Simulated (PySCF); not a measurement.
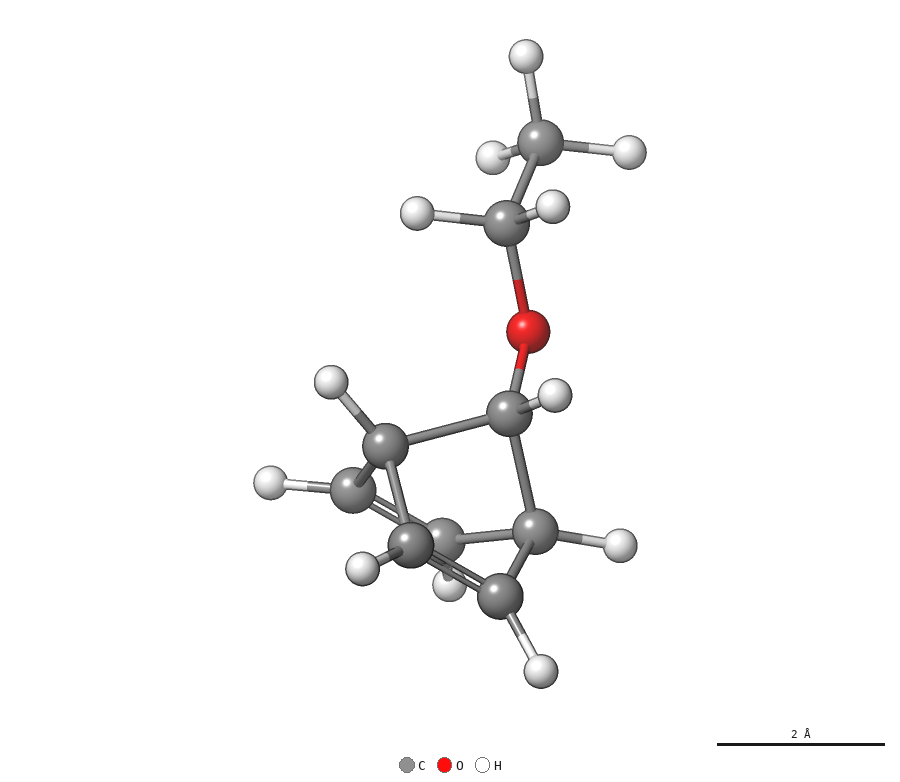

Rendered structure (ball-and-stick style). Double and triple bonds are drawn as two and three sticks.

The geometry was computed by an optimisation with PBE0-D3(BJ)/def2-SVP. No frequency run is at hand to confirm it as a minimum.

> Which formula does it have?

C₉H₁₂O, 22 atoms: 9 carbon, 12 hydrogen and 1 oxygen.

> Describe its rings.

Independent rings (smallest set): 2 of 5 members.

The parts below concern this one geometry. Atoms keep their numbers from picture to picture.

## Shape

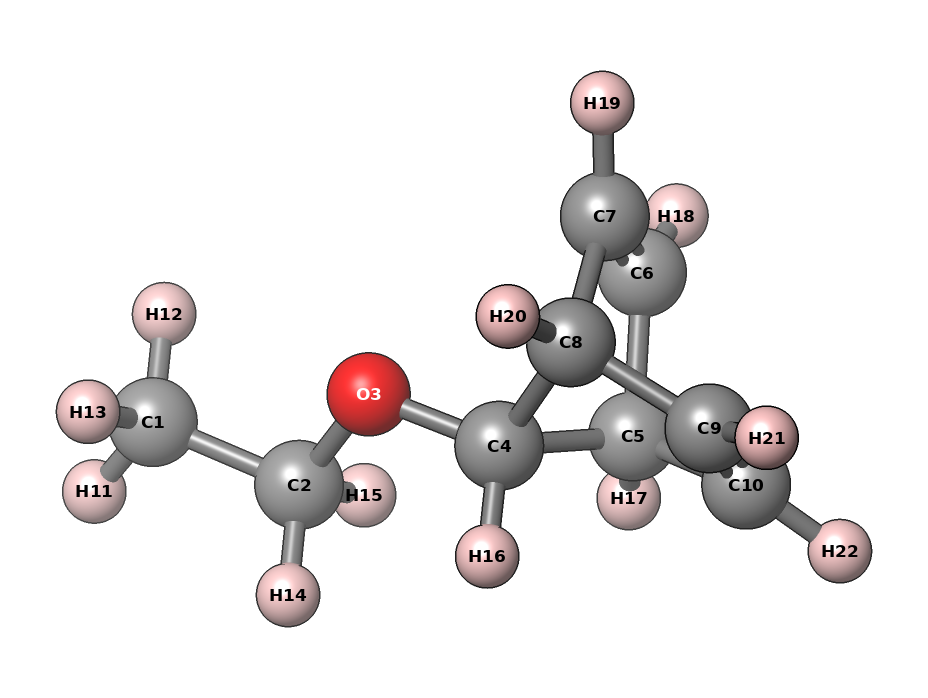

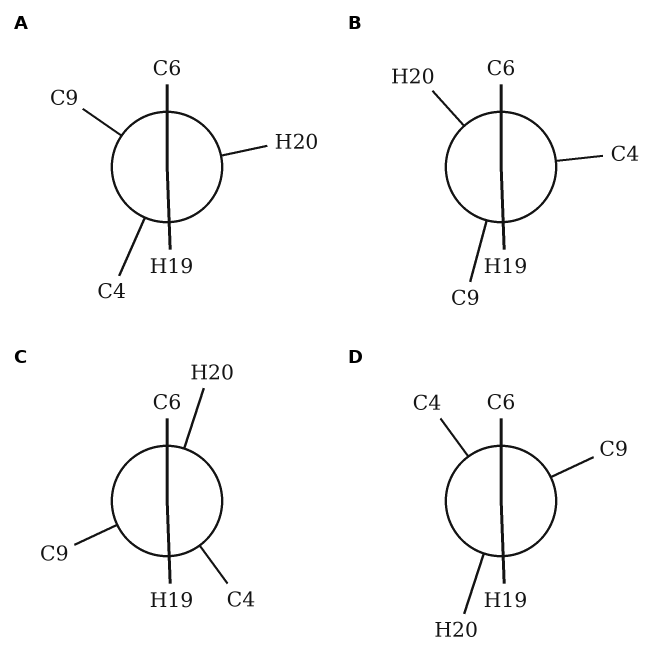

Atoms fade into the background with distance from the viewer. Bonds that would overlap in a projection are set slightly apart. No frequency run is at hand to confirm it as a minimum.

> Which Newman projection shows the view along C7–C8, with C7 in front?

D. The torsion angle C6–C7–C8–C4 is −36°, synclinal (gauche).

## Ring current

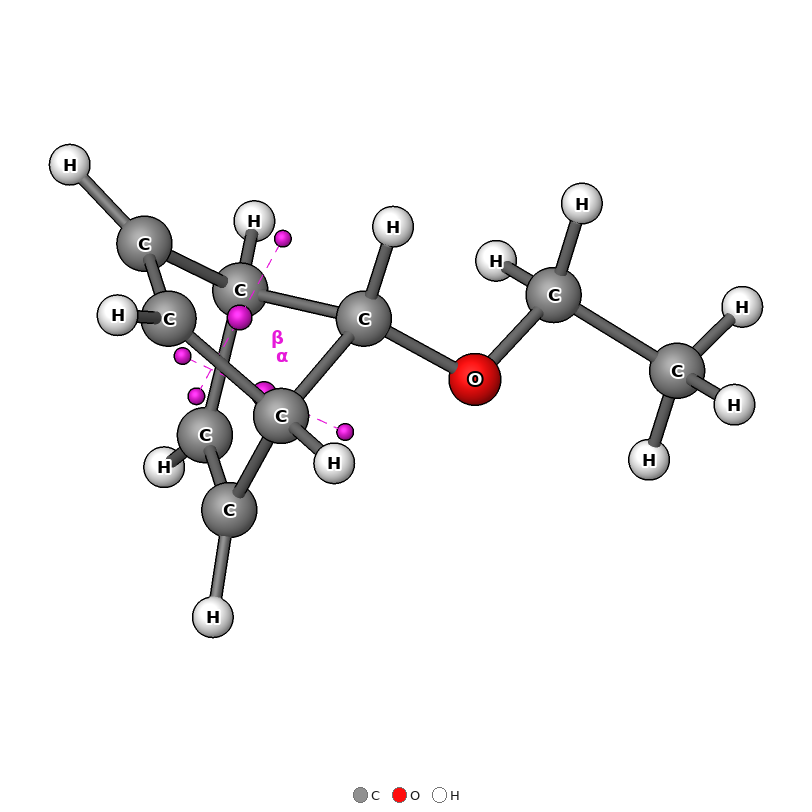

The small points mark where nucleus-independent chemical shifts (NICS) were computed: at the centre of each lettered ring and 1 Å above and below it. No frequency run is at hand to confirm it as a minimum. Method: GIAO PBE0/pcSseg-1 NMR shielding, non-relativistic, IEF-PCM chloroform (PySCF 2.14.0).

Give NICS(0), NICS(1) and the out-of-plane component NICS(1)zz for each ring (means of the two sides).

```json
{"ring": "α", "members": "C5", "NICS(0)": "−2.0", "NICS(1)": "−3.9", "NICS(1)zz": "−6.9"}
{"ring": "β", "members": "C5", "NICS(0)": "−4.6", "NICS(1)": "−5.4", "NICS(1)zz": "−6.5"}
```

Values in ppm.

> What do the values say about the ring currents?

Ring α: weak, as in a non-aromatic ring. Ring β: weak, as in a non-aromatic ring. NICS is one index among several.

## Dipole moment

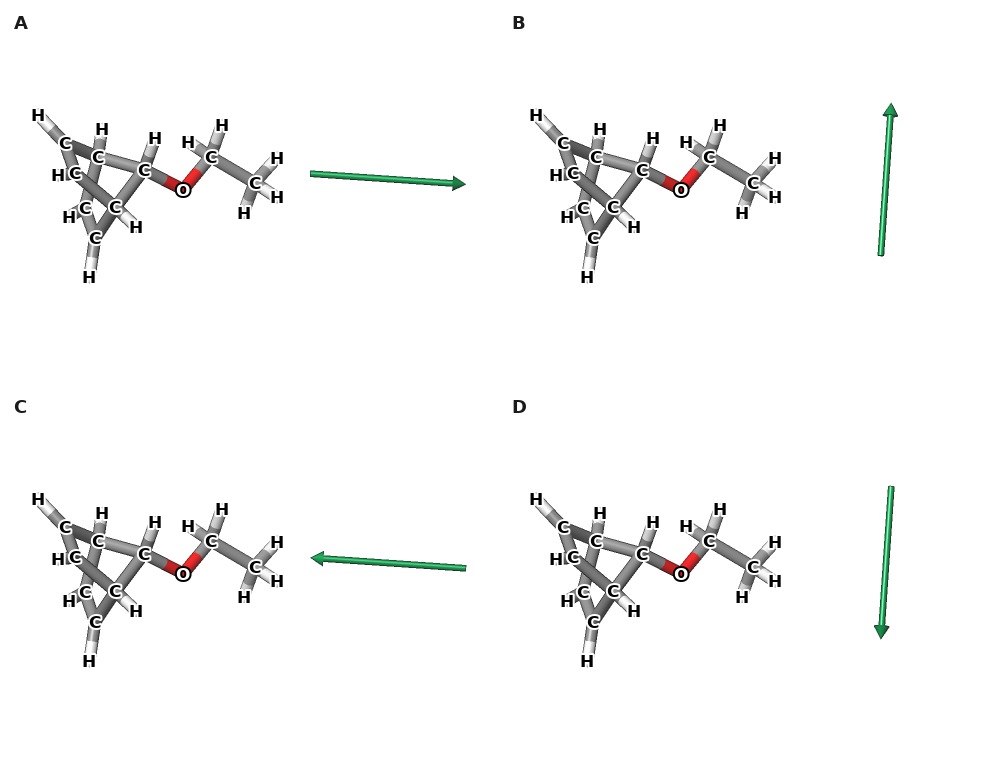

The same molecule four times, each with an arrow. No frequency run is at hand to confirm it as a minimum. Properties computed with PBE0/pcSseg-1 in acetonitrile (IEF-PCM) (PySCF 2.14.0).

> Which arrow points along the dipole moment, from the negative to the positive end?

B. The dipole moment is 1.64 D.

## Quadrupole coupling

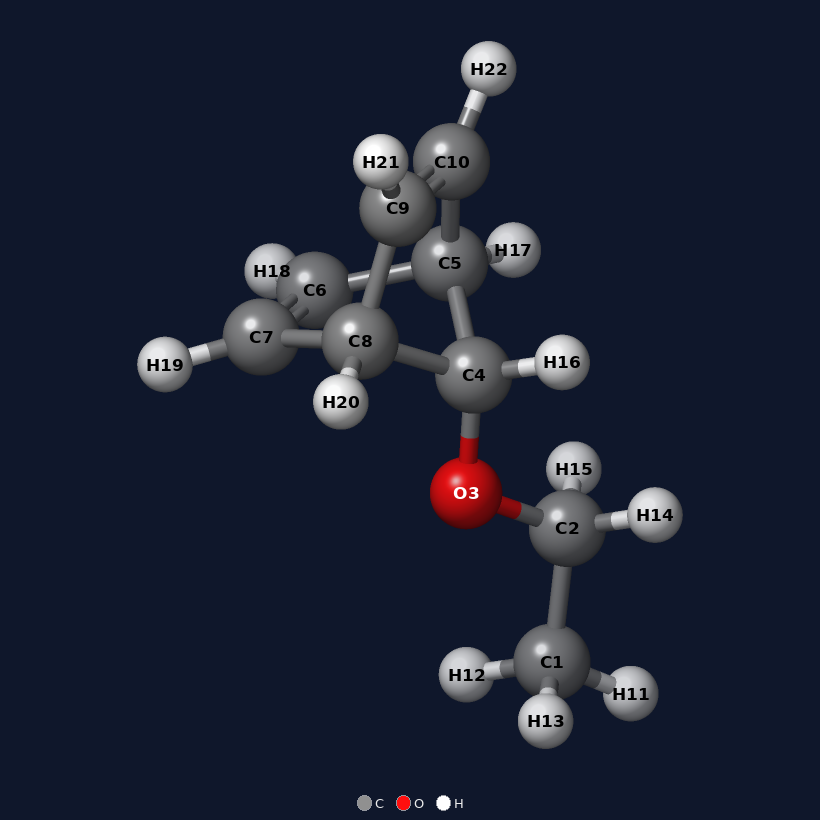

No frequency run is at hand to confirm it as a minimum. Electric field gradients from the ground-state density, PBE0/pcSseg-1 in acetonitrile (IEF-PCM) (PySCF 2.14.0), non-relativistic apart from any core potentials.

Give the largest field-gradient component, the quadrupole coupling constant and the asymmetry for 17O at O3 (Q = −25.6 mb).

```csv
atom,V_zz (a.u.),e²qQ/h (MHz),η
O3,1.911,−11.49,0.96
```

Wall-clock times with 22 atoms in the input: PBE0/pcSseg-1 NMR shielding (2 runs), 2.4 to 2.6 min each; PBE0-D3(BJ)/def2-SVP geometry optimisation, 4.2 min. They ran on one thread (processor not recorded). Each time covers all that its run computed.
